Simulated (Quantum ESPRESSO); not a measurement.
**Band extrema and thermoelectric coefficients of InP (3C polytype, cell built by hand)**

How do electrons and holes move in InP (3C polytype, cell built by hand)? Find the band edges, their curvature and the transport coefficients against doping.

Calculated with Quantum ESPRESSO 7.5; DFT PBEsol, scalar-relativistic, plane waves, GBRV ultrasoft pseudopotentials.

## 1. The starting structure

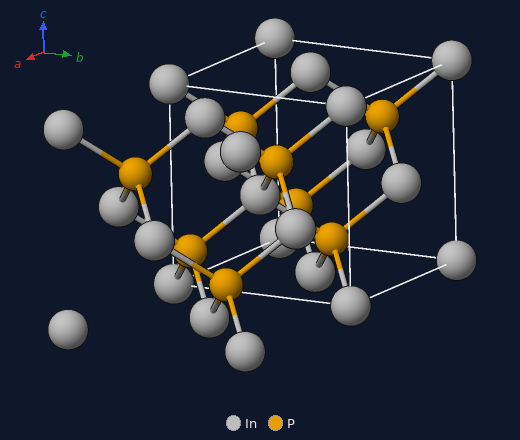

The starting structure, seen slightly off an axis (indium light grey, phosphorus orange). 2×1×1 cells are drawn. This picture shows the conventional cell, with its axes. Bonds to atoms that aren't drawn are left out. Some periodic images of atoms are drawn too.

## 2. A first look on a coarse mesh

A cheap first run: it tells metal from semiconductor and sets the mesh and the occupations of what follows.

probe.in

```
 &control
    calculation='scf',
    prefix='x',
    outdir='./tmp',
    pseudo_dir='./pseudo',
    tprnfor=.true.,
    tstress=.true.,
    verbosity='high',
 /
 &system
    ibrav=0,
    nat=2,
    ntyp=2,
    ecutwfc=40.0,
    ecutrho=240.0,
    occupations='smearing',
    smearing='gaussian',
    degauss=0.01,
 /
 &electrons
    conv_thr=1.0d-07,
    mixing_beta=0.7,
    electron_maxstep=100,
 /
ATOMIC_SPECIES
 In    114.8180  In.upf
 P      30.9738  P.upf
CELL_PARAMETERS angstrom
     0.000000000    2.934493000    2.934493000
     2.934493000    0.000000000    2.934493000
     2.934493000    2.934493000    0.000000000
ATOMIC_POSITIONS crystal
 In     0.000000000   0.000000000   0.000000000
 P      0.750000000   0.750000000   0.750000000
K_POINTS automatic
 6 6 6 0 0 0
```

On the command line:

```console
$ OMP_NUM_THREADS=1 mpirun -n 4 pw.x -nk 4 -in probe.in > probe.out
```

Log:

```text
Program PWSCF v.7.5

     This program is part of the open-source Quantum ESPRESSO suite
     for quantum simulation of materials; please cite
         "P. Giannozzi et al., J. Phys.:Condens. Matter 21 395502 (2009);
         "P. Giannozzi et al., J. Phys.:Condens. Matter 29 465901 (2017);
         "P. Giannozzi et al., J. Chem. Phys. 152 154105 (2020);
     in publications or presentations arising from this work. More details at

     Message from routine setup:
     using ibrav=0 with symmetry is DISCOURAGED, use correct ibrav instead

     G-vector sticks info
     --------------------
     sticks:   dense  smooth     PW     G-vecs:    dense   smooth      PW
     Sum        1027     673    211                21547    11575    1989

     Using Slab Decomposition

     bravais-lattice index     =            0
     lattice parameter (alat)  =       7.8424  a.u.
     unit-cell volume          =     341.0561 (a.u.)^3
     number of atoms/cell      =            2
     number of atomic types    =            2
     number of electrons       =        18.00
     number of Kohn-Sham states=           13
     kinetic-energy cutoff     =      40.0000  Ry
     charge density cutoff     =     240.0000  Ry
     scf convergence threshold =      1.0E-07
     mixing beta               =       0.7000
     number of iterations used =            8  plain     mixing
     Exchange-correlation= SLA  PW   PSX  PSC
                           (   1   4  10   8   0   0   0)

     celldm(1)=   7.842363  celldm(2)=   0.000000  celldm(3)=   0.000000
     celldm(4)=   0.000000  celldm(5)=   0.000000  celldm(6)=   0.000000

     crystal axes: (cart. coord. in units of alat)
               a(1) = (   0.000000   0.707107   0.707107 )
               a(2) = (   0.707107   0.000000   0.707107 )
               a(3) = (   0.707107   0.707107   0.000000 )

     reciprocal axes: (cart. coord. in units 2 pi/alat)
               b(1) = ( -0.707107  0.707107  0.707107 )
               b(2) = (  0.707107 -0.707107  0.707107 )
               b(3) = (  0.707107  0.707107 -0.707107 )

     PseudoPot. # 1 for In read from file:
     ./pseudo/In.upf
     Pseudo is Ultrasoft + core correction, Zval = 13.0
     Using radial grid of  889 points,  6 beta functions with:
                l(1) =   0
                l(2) =   0
                l(3) =   1
                l(4) =   1
                l(5) =   2
                l(6) =   2
     Q(r) pseudized with  6 coefficients,  rinner =    1.400   1.400   1.400
                                                       1.400   1.400

     PseudoPot. # 2 for P  read from file:
     ./pseudo/P.upf
     Pseudo is Ultrasoft + core correction, Zval =  5.0
     Using radial grid of  903 points,  6 beta functions with:
                l(1) =   0
                l(2) =   0
                l(3) =   1
                l(4) =   1
                l(5) =   2
                l(6) =   2
     Q(r) pseudized with  8 coefficients,  rinner =    1.300   1.300   1.300
                                                       1.300   1.300

     atomic species   valence    mass     pseudopotential
     In               13.00   114.81800     In( 1.00)
     P                 5.00    30.97380     P ( 1.00)

     24 Sym. Ops. (no inversion) found

                                    s                        frac. trans.

      isym =  1     identity

 cryst.   s( 1) = (     1          0          0      )
                  (     0          1          0      )
                  (     0          0          1      )

 cart.    s( 1) = (  1.0000000 -0.0000000  0.0000000 )
                  ( -0.0000000  1.0000000  0.0000000 )
                  ( -0.0000000  0.0000000  1.0000000 )

      isym =  2     180 deg rotation - cart. axis [0,0,1]

 cryst.   s( 2) = (     0          1         -1      )
                  (     1          0         -1      )
                  (     0          0         -1      )

 cart.    s( 2) = ( -1.0000000  0.0000000  0.0000000 )
                  (  0.0000000 -1.0000000  0.0000000 )
                  (  0.0000000 -0.0000000  1.0000000 )

      isym =  3     180 deg rotation - cart. axis [0,1,0]

 cryst.   s( 3) = (     0         -1          1      )
                  (     0         -1          0      )
                  (     1         -1          0      )

 cart.    s( 3) = ( -1.0000000 -0.0000000 -0.0000000 )
                  (  0.0000000  1.0000000 -0.0000000 )
                  (  0.0000000  0.0000000 -1.0000000 )

      isym =  4     180 deg rotation - cart. axis [1,0,0]

 cryst.   s( 4) = (    -1          0          0      )
                  (    -1          0          1      )
                  (    -1          1          0      )

 cart.    s( 4) = (  1.0000000  0.0000000 -0.0000000 )
                  ( -0.0000000 -1.0000000 -0.0000000 )
                  ( -0.0000000 -0.0000000 -1.0000000 )

      isym =  5     120 deg rotation - cart. axis [-1,-1,-1]

 cryst.   s( 5) = (     0          0          1      )
[...]
cart.    s( 5) = (  0.0000000  1.0000000 -0.0000000 )
[...]
isym =  6     120 deg rotation - cart. axis [-1,1,1]

 cryst.   s( 6) = (     1         -1          0      )
[...]
cart.    s( 6) = ( -0.0000000 -1.0000000 -0.0000000 )
[...]
isym =  7     120 deg rotation - cart. axis [1,1,-1]

 cryst.   s( 7) = (    -1          1          0      )
[...]
cart.    s( 7) = ( -0.0000000  1.0000000  0.0000000 )
[...]
isym =  8     120 deg rotation - cart. axis [1,-1,1]

 cryst.   s( 8) = (     0          0         -1      )
[...]
cart.    s( 8) = (  0.0000000 -1.0000000  0.0000000 )
[...]
isym =  9     120 deg rotation - cart. axis [1,1,1]

 cryst.   s( 9) = (     0          1          0      )
[...]
cart.    s( 9) = ( -0.0000000  0.0000000  1.0000000 )
[...]
isym = 10     120 deg rotation - cart. axis [-1,1,-1]

 cryst.   s(10) = (    -1          0          1      )
[...]
cart.    s(10) = (  0.0000000 -0.0000000  1.0000000 )
[...]
isym = 11     120 deg rotation - cart. axis [1,-1,-1]

 cryst.   s(11) = (     1          0         -1      )
[...]
cart.    s(11) = (  0.0000000  0.0000000 -1.0000000 )
[...]
isym = 12     120 deg rotation - cart. axis [-1,-1,1]

 cryst.   s(12) = (     0         -1          0      )
[...]
1.0000   0.0000   0.0000   0.0000   0.0000

          k = 0.2357 0.0000-0.0000 (  1447 PWs)   bands (ev):

    -7.3731  -7.2937  -7.2937  -7.1783  -7.1588  -4.2692   4.6547   6.0171
     6.0171   9.4052   9.8427  12.0412  12.0412

     occupation numbers
     1.0000   1.0000   1.0000   1.0000   1.0000   1.0000   1.0000   1.0000
     1.0000   0.0000   0.0000   0.0000   0.0000

          k = 0.3536 0.1179-0.1179 (  1448 PWs)   bands (ev):

    -7.4193  -7.2762  -7.2711  -7.1829  -7.1510  -3.6135   2.8504   5.3166
     5.5157   9.4677  10.4859  12.2630  12.7073

     occupation numbers
     1.0000   1.0000   1.0000   1.0000   1.0000   1.0000   1.0000   1.0000
     1.0000   0.0000   0.0000   0.0000   0.0000

          k =-0.2357-0.4714 0.4714 (  1451 PWs)   bands (ev):

    -7.4457  -7.2721  -7.2621  -7.1717  -7.1507  -2.8285   1.3171   4.6429
     5.4363   9.3301  11.1286  12.4744  13.3397

     occupation numbers
     1.0000   1.0000   1.0000   1.0000   1.0000   1.0000   1.0000   1.0000
     1.0000   0.0000   0.0000   0.0000   0.0000

          k =-0.1179-0.3536 0.3536 (  1462 PWs)   bands (ev):

    -7.4337  -7.2755  -7.2698  -7.1648  -7.1603  -3.0490   1.7050   4.4606
     5.8171   9.4571  11.3679  12.1251  13.1058

     occupation numbers
     1.0000   1.0000   1.0000   1.0000   1.0000   1.0000   1.0000   1.0000
     1.0000   0.0000   0.0000   0.0000   0.0000

          k = 0.0000-0.2357 0.2357 (  1464 PWs)   bands (ev):

[...]
occupation numbers
[...]
k = 0.4714 0.0000-0.0000 (  1447 PWs)   bands (ev):

[...]
occupation numbers
[...]
k =-0.1179-0.5893 0.5893 (  1459 PWs)   bands (ev):

[...]
occupation numbers
[...]
k =-0.0000-0.4714 0.4714 (  1464 PWs)   bands (ev):

[...]
occupation numbers
[...]
k =-0.7071 0.0000 0.0000 (  1428 PWs)   bands (ev):

    -7.5031  -7.2187  -7.2148  -7.2148  -7.1319  -2.2844   1.0346   4.4961
     4.4961   8.4828   9.0083  15.8749  16.3100

     occupation numbers
     1.0000   1.0000   1.0000   1.0000   1.0000   1.0000   1.0000   1.0000
     1.0000   0.0000   0.0000   0.0000   0.0000

          k =-0.2357-0.4714 0.7071 (  1470 PWs)   bands (ev):

    -7.4509  -7.2651  -7.2467  -7.1874  -7.1494  -2.9223   1.9110   4.0991
     5.1038  10.3156  10.5190  11.7867  14.2397

     occupation numbers
     1.0000   1.0000   1.0000   1.0000   1.0000   1.0000   1.0000   1.0000
     1.0000   0.0000   0.0000   0.0000   0.0000

          k =-0.1179-0.3536 0.5893 (  1462 PWs)   bands (ev):

    -7.4604  -7.2655  -7.2360  -7.1817  -7.1542  -2.4321   1.2746   3.7040
     4.7372  10.4137  11.0020  12.4410  14.1444

     occupation numbers
     1.0000   1.0000   1.0000   1.0000   1.0000   1.0000   1.0000   1.0000
     1.0000   0.0000   0.0000   0.0000   0.0000

          k =-0.7071 0.2357 0.0000 (  1458 PWs)   bands (ev):

    -7.4797  -7.2474  -7.2231  -7.1959  -7.1457  -2.2237   1.1435   4.0032
     4.0191  10.0168  10.3763  13.5193  13.7893

     occupation numbers
     1.0000   1.0000   1.0000   1.0000   1.0000   1.0000   1.0000   1.0000
     1.0000   0.0000   0.0000   0.0000   0.0000

     the Fermi energy is     7.1452 ev

!    total energy              =    -148.69259302 Ry
     estimated scf accuracy    <       0.00000008 Ry
     smearing contrib. (-TS)   =      -0.00000117 Ry
     internal energy E=F+TS    =    -148.69259185 Ry

     The total energy is F=E-TS. E is the sum of the following terms:
     one-electron contribution =     -55.89217576 Ry
     hartree contribution      =      40.08221624 Ry
     xc contribution           =     -43.28431175 Ry
     ewald contribution        =     -89.59832058 Ry

     convergence has been achieved in   7 iterations

     Forces acting on atoms (cartesian axes, Ry/au):

     atom    1 type  1   force =     0.00000000    0.00000000   -0.00000000
     atom    2 type  2   force =     0.00000000    0.00000000    0.00000000
     The non-local contrib.  to forces
     atom    1 type  1   force =    -0.00000000   -0.00000000    0.00000000
     atom    2 type  2   force =     0.00000000   -0.00000000    0.00000000
     The ionic contribution  to forces
     atom    1 type  1   force =     0.00000000   -0.00000000   -0.00000000
     atom    2 type  2   force =     0.00000000    0.00000000    0.00000000
     The local contribution  to forces
     atom    1 type  1   force =    -0.00000000    0.00000000    0.00000000
     atom    2 type  2   force =     0.00000000    0.00000000    0.00000000
     The core correction contribution to forces
     atom    1 type  1   force =    -0.00000000    0.00000000    0.00000000
     atom    2 type  2   force =    -0.00000000    0.00000000    0.00000000
     The Hubbard contrib.    to forces
     atom    1 type  1   force =     0.00000000    0.00000000    0.00000000
     atom    2 type  2   force =     0.00000000    0.00000000    0.00000000
     The SCF correction term to forces
     atom    1 type  1   force =    -0.00000000    0.00000000    0.00000000
     atom    2 type  2   force =     0.00000000    0.00000000    0.00000000

     Total force =     0.000000     Total SCF correction =     0.000000

     Computing stress (Cartesian axis) and pressure

          total   stress  (Ry/bohr**3)                   (kbar)     P=       -1.95
  -0.00001326   0.00000000  -0.00000000           -1.95        0.00       -0.00
   0.00000000  -0.00001326   0.00000000            0.00       -1.95        0.00
  -0.00000000   0.00000000  -0.00001326           -0.00        0.00       -1.95

     kinetic stress (kbar)  11975.60     -0.00     -0.00
                               -0.00  11975.60      0.00
                               -0.00      0.00  11975.60

     local   stress (kbar)   -796.13      0.00      0.00
                                0.00   -796.13      0.00
                                0.00      0.00   -796.13

     nonloc. stress (kbar)   -482.86     -0.00      0.00
                               -0.00   -482.86      0.00
                                0.00      0.00   -482.86

     hartree stress (kbar)   5762.78      0.00      0.00
                                0.00   5762.78      0.00
                                0.00      0.00   5762.78

     exc-cor stress (kbar)   6386.40      0.00     -0.00
                                0.00   6386.40      0.00
                               -0.00      0.00   6386.40

     corecor stress (kbar)  -9965.82      0.00     -0.00
                                0.00  -9965.82     -0.00
                               -0.00     -0.00  -9965.82

     ewald   stress (kbar) -12881.92      0.00      0.00
                                0.00 -12881.92      0.00
                                0.00      0.00 -12881.92

     hubbard stress (kbar)      0.00      0.00      0.00
                                0.00      0.00      0.00
                                0.00      0.00      0.00

     DFT-D   stress (kbar)      0.00      0.00      0.00
[...]
XDM     stress (kbar)      0.00      0.00      0.00
[...]
dft-nl  stress (kbar)      0.00      0.00      0.00
                                0.00      0.00      0.00
                                0.00      0.00      0.00

     TS-vdW  stress (kbar)      0.00      0.00      0.00
                                0.00      0.00      0.00
                                0.00      0.00      0.00

     MDB     stress (kbar)      0.00      0.00      0.00
                                0.00      0.00      0.00
                                0.00      0.00      0.00

     3D-RISM stress (kbar)      0.00      0.00      0.00
                                0.00      0.00      0.00
                                0.00      0.00      0.00

     Writing all to output data dir ./tmp/x.save/ :
     XML data file, charge density, pseudopotentials, collected wavefunctions

   JOB DONE.
```

Wall time 7.5 s (4 MPI ranks of Intel Xeon at 2.50GHz (Skylake/Cascade Lake), shared host); peak memory 0.08 GiB; 28 s of CPU time.

This step gave:

```
free energy                  : -2023.0658 eV
energy per atom              : -1011.5329 eV
volume per atom              : 25.27 Å³
pressure                     : -0.1950 GPa
gap on the ground-state mesh : 0.5665 eV
```

The cell starts near rest (-0.2 GPa), and the mesh shows a gap of 0.57 eV.

[end of part 1 of 5]

[Launcher and loader lines and one remark on files are left out of these logs.]

[Logs are printed without paths, hosts, clocks, repeated set-up lines and the standing remarks that a program may print on its own settings, such as how far it seeks lower states.]

[Hosts, paths, dates, database ids (printed as entryN), source tags and the programs' standing remarks are cut or masked in the printed files.]
